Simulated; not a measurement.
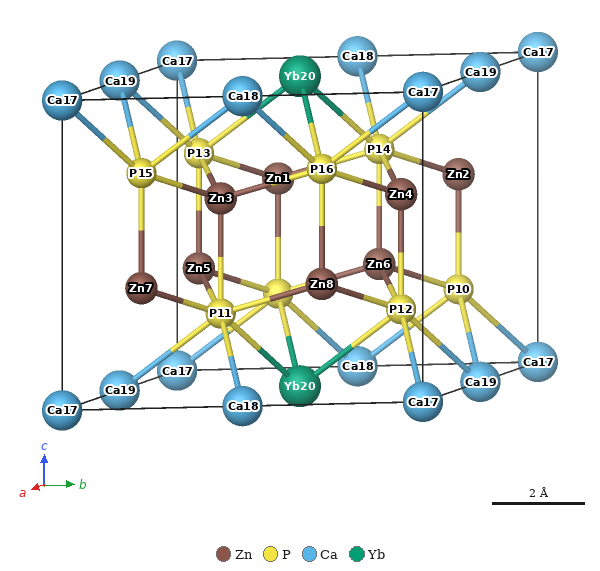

**Figure 1.** The input geometry (ball-and-stick view of the cell of the calculation, seen slightly off an axis; atoms are numbered from 1 in the order of the input). Near neighbours in the crystal (not all of them lie inside the picture): Zn has 4 P at 2.44 to 2.54 Å; P has 2 Ca at 2.93 Å, 1 Yb at 2.93 Å and 4 Zn at 2.44 to 2.54 Å; P has 3 Ca at 2.93 Å and 4 Zn at 2.44 to 2.54 Å; Ca has 6 P at 2.93 Å; Yb has 6 P at 2.93 Å.

# Single-point calculation of Ca₃YbZn₈P₈ (part 1 of 3)

Ca₃YbZn₈P₈ (defect cell, 20 atoms in the cell), computed with DFT, PBE, PAW, plane waves, scalar-relativistic, spin-polarised.

It belongs to a series of runs on one base structure; here: parallel moments, free total moment. Figures and captions count atoms from 1; the log counts them from 0 in places.

### The input
```yaml
crystal:
  lattice:
    - [8.0759995, 0.0, 0.0]
    - [-4.03799975, 6.99402073, 0.0]
    - [0.0, 0.0, 6.836]
  atoms:
    - { symbol: Zn, position: [0.16666667, 0.33333333, 0.6318] }
    - { symbol: Zn, position: [0.16666667, 0.83333333, 0.6318] }
    - { symbol: Zn, position: [0.66666667, 0.33333333, 0.6318] }
    - { symbol: Zn, position: [0.66666667, 0.83333333, 0.6318] }
    - { symbol: Zn, position: [0.33333333, 0.16666667, 0.3682] }
    - { symbol: Zn, position: [0.33333333, 0.66666667, 0.3682] }
    - { symbol: Zn, position: [0.83333333, 0.16666667, 0.3682] }
    - { symbol: Zn, position: [0.83333333, 0.66666667, 0.3682] }
    - { symbol: P, position: [0.16666667, 0.33333333, 0.2606] }
    - { symbol: P, position: [0.16666667, 0.83333333, 0.2606] }
    - { symbol: P, position: [0.66666667, 0.33333333, 0.2606] }
    - { symbol: P, position: [0.66666667, 0.83333333, 0.2606] }
    - { symbol: P, position: [0.33333333, 0.16666667, 0.7394] }
    - { symbol: P, position: [0.33333333, 0.66666667, 0.7394] }
    - { symbol: P, position: [0.83333333, 0.16666667, 0.7394] }
    - { symbol: P, position: [0.83333333, 0.66666667, 0.7394] }
    - { symbol: Ca, position: [0.0, 0.0, 0.0] }
    - { symbol: Ca, position: [0.0, 0.5, 0.0] }
    - { symbol: Ca, position: [0.5, 0.0, 0.0] }
    - { symbol: Yb, position: [0.5, 0.5, 0.0], spin: 1.0 }
magnetization:
  spin_polarized: true
hamiltonian:
  xc: pbe
  pseudopotentials: { kind: paw }
basis:
  ecutwfc: 420
kpoints:
  mp_grid: { grid: [1, 1, 2] }
scf:
  occupations: { method: fermi_dirac, width: 0.01 }
  lower_state_search: "off"
output:
  forces: true
  stress: true
```

Machine: 4 threads of Arm Neoverse V2, 24 GiB of memory available, shared host.

Command:
```bash
dft run input.yaml --threads 4 --pin off --max-ram 9216MiB --backend cpu --events-out ev --progress --plain --runs-dir out
```

### The program's output
```
Engine: dft, aarch64-unknown-linux-gnu
Pseudopotentials: kind: paw
Pseudopotential: Zn, paw, valence charge 12, recommended cutoff 420 eV (normal), Zn.paw
Pseudopotential: P, paw, valence charge 5, recommended cutoff 420 eV (normal), P.paw
Pseudopotential: Ca, paw, valence charge 10, recommended cutoff 420 eV (normal), Ca.paw
Pseudopotential: Yb, paw, valence charge 24, recommended cutoff 420 eV (normal), Yb.paw
Functional definition: PBE
  parameter kappa = 0.804
  parameter beta = 0.06672455060314922
  exchange = pbe_x(kappa = kappa, mu = beta*pi^2/3)
  correlation = pbe_c(beta = beta)
Crystal: 20 atoms, lattice volume = 386.123 Å³
Basis set: ecut = 420 eV, 7577 PW (Γ), exchange–correlation on 108×108×96 points (8 copies of the dense FFT grid, shifted against one another)
Bands: 116, of which v1, the nominal top of the filled ones, is band 95 counted from 1 (94 counted from 0)
Symmetry: 12 space group operations
Space group: P-3m1 (ITA 164), of the structure as read, at distance tolerance 7.3e-5 Å
Magnetic group: BNS 164.85 (UNI 1315), of the structure as read, at distance tolerance 7.3e-5 Å
k-points: 2
Non-local potential: Zn, projectors of the file, l = 0: 2, l = 1: 2, l = 2: 3, l = 3: 1
Non-local potential: P, projectors of the file, l = 0: 2, l = 1: 2, l = 2: 2
Non-local potential: Ca, projectors of the file, l = 0: 3, l = 1: 2, l = 2: 2
Non-local potential: Yb, projectors of the file, l = 0: 3, l = 1: 2, l = 2: 2, l = 3: 3
PAW form: soft (Blöchl's): semilocal exchange-correlation on the pseudo side does not see the compensation charge
PAW one-centre angular grid: Zn, 590 points (default); XC on 64 Gauss nodes
PAW one-centre angular grid: P, 110 points (default); XC on 64 Gauss nodes
PAW one-centre angular grid: Ca, 110 points (default); XC on 64 Gauss nodes
PAW one-centre angular grid: Yb, 590 points (default); XC on 64 Gauss nodes
Initial density: superposition of atomic densities (chi_scale 0.1, normalization cell, long waves kept (reshape's long-wave potential 0.11 eV rms))
Starting moments: Σ|m| = 1 μB on 1 of 20 sites
Initial wavefunctions: pseudopotential atomic-orbital guess
Functional: x = pbe(κ = 0.804, μ = 0.2195149727645171), c = pbe(β = 0.06672455060314922)
```

Cost: the run behind this (20 atoms in its input) needed 9.6 s of wall time on 4 threads of Arm Neoverse V2. The machine was shared, and the program was a development build.
